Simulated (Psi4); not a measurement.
**MP2/def2-TZVP (core potential) run of CdF2 (SMILES [F][Cd][F])**

What is the energy change on altering one bond length of CdF2 at MP2/def2-TZVP (core potential)? 

The results are computed with Psi4 1.11.

1 further run of the same task is left out (set aside as unsound or not needed).

## Step 1: The structure to begin with

CdF2 has 3 atoms, charge 0, and is taken as a singlet. As SMILES, `[F][Cd][F]`. Geometry: a GFN1-xTB relaxation, a rough one for these elements and not checked as a minimum.

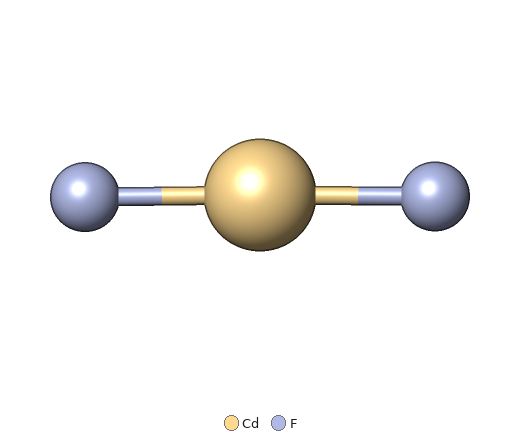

The structure, seen from a chosen angle (cadmium orange, fluorine light blue).

## Step 2: The energy at MP2/def2-TZVP (core potential)

File job.dat:

```
memory 1600 MB

molecule {
  0 1
  Cd    -0.011520    -0.006620    -0.000540
  F     -0.010940    -0.017380     1.842440
  F      0.022460     0.024010    -1.841900
  symmetry c1
}

set basis def2-TZVP
set reference rhf
set puream true
set e_convergence 1e-09
set d_convergence 1e-08
set scf_type pk
set num_frozen_docc 2
set mp2_type conv

E = energy("mp2")
```

Run with:

```
$ psi4 -i job.dat -o job.out -n 1
```

job.out:

```text
[...]
    !!!  WARNING: ECP capability is in beta. Please check occupations closely.  !!!
[...]
  Running in c1 symmetry.
[...]
  Nuclear repulsion =  115.028609430506620
[...]
  Multiplicity = 1
[...]
  Nalpha       = 19
  Nbeta        = 19
[...]
    Number of basis functions: 102
[...]
   @RHF iter   1:  -365.68508839265985   -1.25110e+00   6.37984e-03 ADIIS/DIIS
[...]
   @RHF iter  11:  -365.84743972934382   -1.29603e-11   8.12458e-09 DIIS
[...]
    Orbital Energies [Eh]
    ---------------------
    Doubly Occupied:
       1A    -26.215054     2A    -26.214889     3A     -4.875315
       4A     -3.246130     5A     -3.246129     6A     -3.242120
       7A     -1.499817     8A     -1.484717     9A     -0.819042
      10A     -0.811686    11A     -0.811678    12A     -0.799771
      13A     -0.799771    14A     -0.585846    15A     -0.585834
      16A     -0.583288    17A     -0.555891    18A     -0.555876
      19A     -0.546648
[...]
  @RHF Final Energy:  -365.84743972934382
   => Energetics <=
    Nuclear Repulsion Energy =            115.0286094305066200
    One-Electron Energy =                -806.7930918421092201
    Two-Electron Energy =                 325.9170426822587388
    Total Energy =                       -365.8474397293438187
[...]
 Multipole Moments:
 ------------------------------------------------------------------------------------
     Multipole            Electronic (a.u.)      Nuclear  (a.u.)        Total (a.u.)
 ------------------------------------------------------------------------------------
 L = 1.  Multiply by 2.5417464519 to convert [e a0] to [Debye]
 Dipole X            :          0.3667354           -0.3199634            0.0467720
 Dipole Y            :         -0.0156700            0.0130026           -0.0026674
 Dipole Z            :         -0.0000000           -0.0000000           -0.0000000
 Magnitude           :                                                    0.0468480
[...]
	SCS-MP2 Total Energy (a.u.)        :  -366.79671083196405
	SOS-MP2 Total Energy (a.u.)        :  -366.69352633302918
	SCSN-MP2 Total Energy (a.u.)       :  -366.39225388371983
[...]
	SOS-PI-MP2 Total Energy (a.u.)     :  -366.83454076697677
[...]
	MP2 Total Energy (a.u.)            :  -366.86206539588619
[...]
```

It took 8.7 s on 1 thread of Intel Xeon Platinum 8488C (Sapphire Rapids), shared host; peak memory 0.65 GiB.

## Step 3: The distorted shape, same level

File calc.in:

```
memory 1.6 GB

molecule geom {
  0 1
  Cd    -0.021714    -0.015809     0.551861
  F     -0.021134    -0.026569     2.394841
  F      0.022460     0.024010    -1.841900
  units angstrom
  symmetry c1
}

set puream true
set e_convergence 1e-09
set d_convergence 1e-08
set scf_type pk
set num_frozen_docc 2
set mp2_type conv

result = energy("mp2/def2-TZVP")
```

Run with:

```
$ psi4 -n 1 calc.in calc.out
```

calc.out:

```text
[...]
    !!!  WARNING: ECP capability is in beta. Please check occupations closely.  !!!
[...]
  Running in c1 symmetry.
[...]
  Nuclear repulsion =  101.578006756629961
[...]
  Multiplicity = 1
[...]
  Nalpha       = 19
  Nbeta        = 19
[...]
    Number of basis functions: 102
[...]
   @RHF iter   1:  -365.61141191855512   -1.51323e+00   6.92020e-03 ADIIS/DIIS
[...]
   @RHF iter  13:  -365.80772349445874   -6.48015e-12   2.84952e-09 DIIS
[...]
    Orbital Energies [Eh]
    ---------------------
    Doubly Occupied:
       1A    -26.239515     2A    -26.154645     3A     -4.917670
       4A     -3.290532     5A     -3.290531     6A     -3.283332
       7A     -1.516515     8A     -1.395161     9A     -0.845818
      10A     -0.843837    11A     -0.843836    12A     -0.843451
      13A     -0.843445    14A     -0.594876    15A     -0.594875
      16A     -0.587381    17A     -0.502214    18A     -0.502214
      19A     -0.490226
[...]
  @RHF Final Energy:  -365.80772349445874
   => Energetics <=
    Nuclear Repulsion Energy =            101.5780067566299607
    One-Electron Energy =                -779.6113122060921796
    Two-Electron Energy =                 312.2255819550034630
    Total Energy =                       -365.8077234944587417
[...]
 Multipole Moments:
 ------------------------------------------------------------------------------------
     Multipole            Electronic (a.u.)      Nuclear  (a.u.)        Total (a.u.)
 ------------------------------------------------------------------------------------
 L = 1.  Multiply by 2.5417464519 to convert [e a0] to [Debye]
 Dipole X            :          0.5017695           -0.4276603            0.0741092
 Dipole Y            :          5.4783853           -4.4207341            1.0576512
 Dipole Z            :         -0.0000000            0.0000000           -0.0000000
 Magnitude           :                                                    1.0602444
[...]
	SCS-MP2 Total Energy (a.u.)        :  -366.75618401219549
	SOS-MP2 Total Energy (a.u.)        :  -366.65414422409992
	SCSN-MP2 Total Energy (a.u.)       :  -366.34649357560363
[...]
	SOS-PI-MP2 Total Energy (a.u.)     :  -366.79521434570682
[...]
	MP2 Total Energy (a.u.)            :  -366.81919346677995
[...]
```

It took 8.7 s on 1 thread of Intel Xeon Platinum 8488C (Sapphire Rapids), shared host; peak memory 0.65 GiB.

## Step 4: Summary of results

At MP2/def2-TZVP (core potential), 2 core orbitals frozen:

```
                                                          quantity          value
                                         first shape: total energy  -366.86207 Eh
                  first shape: HOMO energy (Hartree–Fock orbitals)      -14.88 eV
                  first shape: LUMO energy (Hartree–Fock orbitals)        1.03 eV
                first shape: HOMO–LUMO gap (Hartree–Fock orbitals)       15.91 eV
          first shape: correlation energy (2 core orbitals frozen)    -1014.6 mEh
                                     distorted shape: total energy  -366.81919 Eh
              distorted shape: HOMO energy (Hartree–Fock orbitals)      -13.34 eV
              distorted shape: LUMO energy (Hartree–Fock orbitals)       -0.39 eV
            distorted shape: HOMO–LUMO gap (Hartree–Fock orbitals)       12.95 eV
      distorted shape: correlation energy (2 core orbitals frozen)    -1011.5 mEh
energy change with the Cd1–F3 bond stretched from 1.842 to 2.394 Å       1.167 eV
```

In words: With the Cd1–F3 bond stretched from 1.842 to 2.394 Å the energy rises by 1.17 eV (113 kJ/mol). The first shape isn't relaxed at this level, so the change isn't measured from a minimum.
